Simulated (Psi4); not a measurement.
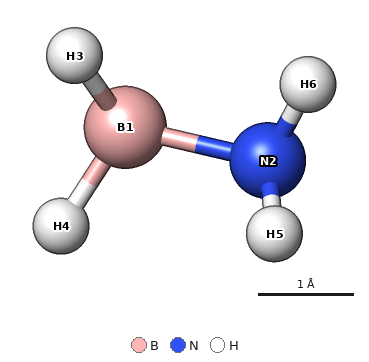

**Figure 1.** The input geometry (ball-and-stick view, seen at a tilt; atoms are numbered from 1 in the order of the input). Bond lengths as drawn: B–H 1.25 to 1.27 Å, B–N 1.57 Å and H–N 1.02 to 1.03 Å.

# Property calculation of BNH₄ (charge −1)

- system: BNH₄, charge −1, multiplicity 2
- method: PBE0/STO-3G, UKS (Psi4 1.11)

The geometry comes from this level: GFN2-xTB.

### Log
```
Psi4 1.11 release

   => Loading Basis Set <=

    Name: STO-3G
    Role: ORBITAL
    Keyword: BASIS

         ---------------------------------------------------------
                                   SCF
                              UKS Reference
                        1 Threads,   1525 MiB Core
         ---------------------------------------------------------

  ==> Geometry <==

    Molecular point group: c1
    Full point group: C1

    Geometry (in Bohr), charge = -1, multiplicity = 2:

       Center              X                  Y                   Z               Mass
    ------------   -----------------  -----------------  -----------------  -----------------
         B           -0.358928944031    -1.582589689672     0.141238867738    11.009305360000
         N            0.083437045969     1.352627420328    -0.015060382262    14.003074004430
         H            1.586430715969    -2.789557759672     0.883277617738     1.007825032230
         H           -1.112003704031    -2.428374409672    -1.930997012262     1.007825032230
         H            0.974121655969     1.853650500328    -1.668381772262     1.007825032230
         H            1.313025145969     1.858337020328     1.382486567738     1.007825032230

  Running in c1 symmetry.

  Rotational constants: A =      3.78790  B =      0.75427  C =      0.69097 [cm^-1]
  Rotational constants: A = 113558.51681  B =  22612.41233  C =  20714.89684 [MHz]
  Nuclear repulsion =   30.167217754123133

  Charge       = -1
  Multiplicity = 2
  Electrons    = 17
  Nalpha       = 9
  Nbeta        = 8

  ==> Algorithm <==

  SCF Algorithm Type is PK.
  DIIS enabled.
  MOM disabled.
  Fractional occupation disabled.
  Guess Type is SAD.
  Energy threshold   = 1.00e-06
  Density threshold  = 1.00e-06
  Integral threshold = 1.00e-12

  ==> Primary Basis <==

  Basis Set: STO-3G
    Blend: STO-3G
    Number of shells: 10
    Number of basis functions: 14
    Number of Cartesian functions: 14
    Spherical Harmonics?: true
    Max angular momentum: 1

  ==> DFT Potential <==

   => LibXC <=

    Version 7.1.2

   => Composite Functional: PBE0 <=

    PBE0 Hyb-GGA Exchange-Correlation Functional

    Deriv               =              1
    GGA                 =           TRUE
    Meta                =          FALSE

    Exchange Hybrid     =           TRUE
    MP2 Hybrid          =          FALSE

   => Exchange Functionals <=

    0.7500   Perdew, Burke & Ernzerhof

   => Exact (HF) Exchange <=

    0.2500               HF

   => Correlation Functionals <=

    1.0000   Perdew, Burke & Ernzerhof

   => LibXC Density Thresholds  <==

    XC_HYB_GGA_XC_PBEH:  1.00E-15

   => Molecular Quadrature <=

    Radial Scheme          =       TREUTLER
    Pruning Scheme         =           NONE
    Nuclear Scheme         =       TREUTLER

    Blocking Scheme        =         OCTREE
    BS radius alpha        =              1
    Pruning alpha          =              1
    Radial Points          =             99
    Spherical Points       =            590
    Total Points           =         332241
    Total Blocks           =           2428
    Max Points             =            256
    Max Functions          =             14
    Weights Tolerance      =       1.00E-15

  ==> Integral Setup <==

  Using in-core PK algorithm.
   Calculation information:
      Number of atoms:                   6
      Number of AO shells:              10
      Number of primitives:             30
      Number of atomic orbitals:        14
      Number of basis functions:        14

      Integral cutoff                 1.00e-12
      Number of threads:                 1

  Performing in-core PK
  Using 11130 doubles for integral storage.
  We computed 1539 shell quartets total.
  Whereas there are 1540 unique shell quartets.

  ==> DiskJK: Disk-Based J/K Matrices <==

    J tasked:                  Yes
    K tasked:                  Yes
    wK tasked:                  No
    Memory [MiB]:             1013
    Schwarz Cutoff:          1E-12

  Cached 100.0% of DFT collocation blocks in 0.128 [GiB].

  Minimum eigenvalue in the overlap matrix is 2.6691081776E-01.
  Reciprocal condition number of the overlap matrix is 1.2056888716E-01.
    Using symmetric orthogonalization.

  ==> Pre-Iterations <==

  SCF Guess: Superposition of Atomic Densities via on-the-fly atomic UHF (no occupation information).

   -------------------------
    Irrep   Nso     Nmo
   -------------------------
     A         14      14
   -------------------------
    Total      14      14
   -------------------------

  ==> Iterations <==

                        Total Energy        Delta E     RMS |[F,P]|

   @UKS iter SAD:   -79.47699646060828   -7.94770e+01   0.00000e+00
   @UKS iter   1:   -80.61500798734252   -1.13801e+00   1.56430e-02 DIIS/ADIIS
   @UKS iter   2:   -80.63680109235281   -2.17931e-02   1.08278e-02 DIIS/ADIIS
   @UKS iter   3:   -80.65112286716658   -1.43218e-02   1.51135e-03 DIIS/ADIIS
   @UKS iter   4:   -80.65142095465791   -2.98087e-04   3.03182e-04 DIIS/ADIIS
   @UKS iter   5:   -80.65144137212461   -2.04175e-05   9.11461e-05 DIIS
   @UKS iter   6:   -80.65144428696617   -2.91484e-06   1.18654e-05 DIIS
   @UKS iter   7:   -80.65144433979627   -5.28301e-08   1.55048e-06 DIIS
   @UKS iter   8:   -80.65144434068796   -8.91689e-10   2.81962e-07 DIIS
  Energy and wave function converged.

  ==> Post-Iterations <==

   Electrons on quadrature grid:
      Nalpha   =    8.9999999092 ; deviation = -9.075e-08
      Nbeta    =    7.9999999310 ; deviation = -6.901e-08
      Ntotal   =   16.9999998402 ; deviation = -1.598e-07

   @Spin Contamination Metric:   2.304143436E-03
   @S^2 Expected:                7.500000000E-01
   @S^2 Observed:                7.523041434E-01
   @S   Expected:                5.000000000E-01
   @S   Observed:                5.000000000E-01

    Orbital Energies [Eh]
    ---------------------

    Alpha Occupied:

       1A    -13.801788     2A     -6.104292     3A     -0.508470
       4A     -0.138476     5A     -0.115693     6A      0.010090
       7A      0.066729     8A      0.141123     9A      0.280318

    Alpha Virtual:

      10A      0.683075    11A      0.734351    12A      0.819403
      13A      0.841329    14A      0.867561

    Beta Occupied:

       1A    -13.801450     2A     -6.085572     3A     -0.506699
       4A     -0.135134     5A     -0.090648     6A      0.019085
       7A      0.075358     8A      0.153836

    Beta Virtual:

       9A      0.508155    10A      0.690957    11A      0.742324
      12A      0.846108    13A      0.867952    14A      0.892738

    Final Occupation by Irrep:
              A
    DOCC [     8 ]
    SOCC [     1 ]
    NA   [     9 ]
    NB   [     8 ]

  @UKS Final Energy:   -80.65144434068796

   => Energetics <=

    Nuclear Repulsion Energy =             30.1672177541231328
    One-Electron Energy =                -174.1143633903465116
    Two-Electron Energy =                  73.0751369007466849
    DFT Exchange-Correlation Energy =      -9.7794356052112548
    Empirical Dispersion Energy =           0.0000000000000000
    VV10 Nonlocal Energy =                  0.0000000000000000
    Total Energy =                        -80.6514443406879593

  UHF NO Occupations:
  HONO-2 :    7  A 1.9996480
  HONO-1 :    8  A 1.9995933
  HONO-0 :    9  A 1.0000000
  LUNO+0 :   10  A 0.0004067
  LUNO+1 :   11  A 0.0003520
  LUNO+2 :   12  A 0.0002990
  LUNO+3 :   13  A 0.0000946

Computation Completed

Properties will be evaluated at   0.000000,   0.000000,   0.000000 [a0]

Properties computed using the SCF density matrix

 Multipole Moments:

 ------------------------------------------------------------------------------------
     Multipole            Electronic (a.u.)      Nuclear  (a.u.)        Total (a.u.)
 ------------------------------------------------------------------------------------

 L = 1.  Multiply by 2.5417464519 to convert [e a0] to [Debye]
 Dipole X            :         -1.0232732            1.5509884            0.5277152
 Dipole Y            :          1.1176609            0.0494988            1.1671597
 Dipole Z            :          0.7473736           -0.7328429            0.0145306
 Magnitude           :                                                    1.2809982

 ------------------------------------------------------------------------------------

	total time  =          3 seconds =       0.05 minutes

Properties will be evaluated at   0.000000,   0.000000,   0.000000 [a0]
OEProp: No title given, name of density matrix used for the following properties is 'SCF alpha density'

 Multipole Moments:

 ------------------------------------------------------------------------------------
     Multipole            Electronic (a.u.)      Nuclear  (a.u.)        Total (a.u.)
 ------------------------------------------------------------------------------------

 L = 1.  Multiply by 2.5417464519 to convert [e a0] to [Debye]
 Dipole X            :         -1.0232732            1.5509884            0.5277152
 Dipole Y            :          1.1176609            0.0494988            1.1671597
 Dipole Z            :          0.7473736           -0.7328429            0.0145306
 Magnitude           :                                                    1.2809982

 L = 2.  Multiply by 1.3450342976 to convert [e a0^2] to [Debye ang]
 Quadrupole XX       :        -18.3839678            7.1191448          -11.2648230
 Quadrupole XY       :         -5.3098351            6.1508464            0.8410114
 Quadrupole XZ       :         -4.0090684            3.4762976           -0.5327708
 Quadrupole YY       :        -61.0961401           45.8982286          -15.1979115
 Quadrupole YZ       :         -0.6385121            0.4415456           -0.1969665
 Quadrupole ZZ       :        -20.1480799            9.3050255          -10.8430545
 Traceless XX        :         14.8254281          -13.6549882            1.1704400
 Traceless YY        :        -27.8867442           25.1240957           -2.7626485
 Traceless ZZ        :         13.0613160          -11.4691075            1.5922085

 ------------------------------------------------------------------------------------
  Mulliken Charges: (a.u.)
   Center  Symbol    Alpha    Beta     Spin     Total
       1     B     3.10683  2.07803  1.02880 -0.18486
       2     N     3.75088  3.76313 -0.01226 -0.51401
       3     H     0.60597  0.62381 -0.01784 -0.22978
       4     H     0.59243  0.62284 -0.03041 -0.21528
       5     H     0.48124  0.44954  0.03170  0.06922
       6     H     0.46264  0.46265 -0.00000  0.07471

   Total alpha =  9.00000, Total beta =  8.00000, Total charge = -1.00000

  Lowdin Charges: (a.u.)
   Center  Symbol    Alpha    Beta     Spin     Total
       1     B     3.17281  2.16573  1.00708 -0.33853
       2     N     3.67567  3.67673 -0.00106 -0.35240
       3     H     0.59255  0.60496 -0.01242 -0.19751
       4     H     0.57927  0.60225 -0.02298 -0.18152
       5     H     0.49852  0.46908  0.02944  0.03241
       6     H     0.48119  0.48125 -0.00006  0.03756

  Total alpha =  9.00000, Total beta =  8.00000, Total charge = -1.00000

  Variable Map:
  ----------------------------------------------------------------------------
  "CURRENT ENERGY"              =>     -80.651444340688
  "CURRENT REFERENCE ENERGY"    =>     -80.651444340688
  "DD SOLVATION ENERGY"         =>       0.000000000000
  "DFT FUNCTIONAL TOTAL ENERGY" =>     -80.651444340688
  "DFT TOTAL ENERGY"            =>     -80.651444340688
  "DFT VV10 ENERGY"             =>       0.000000000000
  "DFT XC ENERGY"               =>      -9.779435605211
  "GRID ELECTRONS ALPHA"        =>       8.999999909249
  "GRID ELECTRONS BETA"         =>       7.999999930990
  "GRID ELECTRONS TOTAL"        =>      16.999999840239
  "NUCLEAR REPULSION ENERGY"    =>      30.167217754123
  "ONE-ELECTRON ENERGY"         =>    -174.114363390347
  "PCM POLARIZATION ENERGY"     =>       0.000000000000
  "PE ENERGY"                   =>       0.000000000000
  "SCF ITERATION ENERGY"        =>     -80.651444340688
  "SCF ITERATIONS"              =>       8.000000000000
  "SCF TOTAL ENERGY"            =>     -80.651444340688
  "TWO-ELECTRON ENERGY"         =>      73.075136900747
  "XC GRID RADIAL POINTS"       =>      99.000000000000
  "XC GRID SPHERICAL POINTS"    =>     590.000000000000
  "XC GRID TOTAL POINTS"        =>  332241.000000000000

  Array Variable Map:
  ----------------------------------------------------------------------------
  "CURRENT DIPOLE"              =>       0.527715230252 ... 0.014530625532 1 by 3
  "DIPOLE"                      =>       0.527715230252 ... 0.014530625532 1 by 3
  "QUADRUPOLE"                  =>     -11.264823010387 ... -10.843054486159 1 by 6
  "SCF DIPOLE"                  =>       0.527715230252 ... 0.014530625532 1 by 3
  "SCF TOTAL ENERGIES"          =>     -79.476996460608 ... -80.651444340688 1 by 9

    Psi4 run time: 0:00:02.86
```

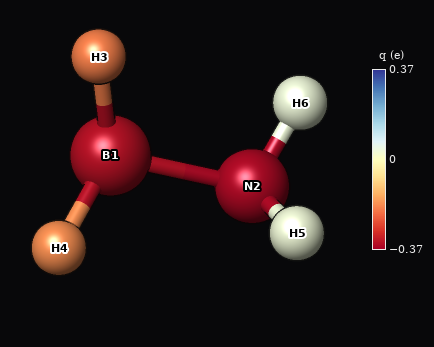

**Figure 2.** Löwdin charges, as the colour of each atom (ball-and-stick view, seen at a tilt; atoms are numbered from 1 in the order of the input). By element: B −0.34, N −0.35 and H −0.20 to +0.04 e.

This output came from the following input.

### Input (calc.in)
```
memory 1.6 GB

molecule m {
  -1 2
  B     -0.77327593    -1.29327187     0.34247507
  N     -0.33090994     1.64194524     0.18617582
  H      1.17208373    -2.50023994     1.08451382
  H     -1.52635069    -2.13905659    -1.72976081
  H      0.55977467     2.14296832    -1.46714557
  H      0.89867816     2.14765484     1.58372277
  units au
  symmetry c1
}

set reference uks
set puream true
set scf_type pk
set dft_radial_points 99
set dft_spherical_points 590
set maxiter 150

e_tot, wfn = energy('pbe0/STO-3G', return_wfn=True)
oeprop(wfn, 'DIPOLE', 'QUADRUPOLE', 'MULLIKEN_CHARGES', 'LOWDIN_CHARGES')
print_variables()
```

Launch command:
```bash
psi4 calc.in calc.out -n 1
```

### Summary

```json
{"quantity": "outcome", "value": "converged"}
{"quantity": "total energy", "value": "−80.651444 hartree"}
{"quantity": "basis functions", "value": "14"}
{"quantity": "⟨S²⟩", "value": "0.752"}
{"quantity": "hardware", "value": "1 thread of AMD EPYC (Zen 5), 16 GiB of memory available, shared host"}
{"quantity": "wall time", "value": "3.6 s"}
{"quantity": "peak memory", "value": "0.36 GiB"}
```

### Notes

The record of the run, not the program, notes: unbound anion.
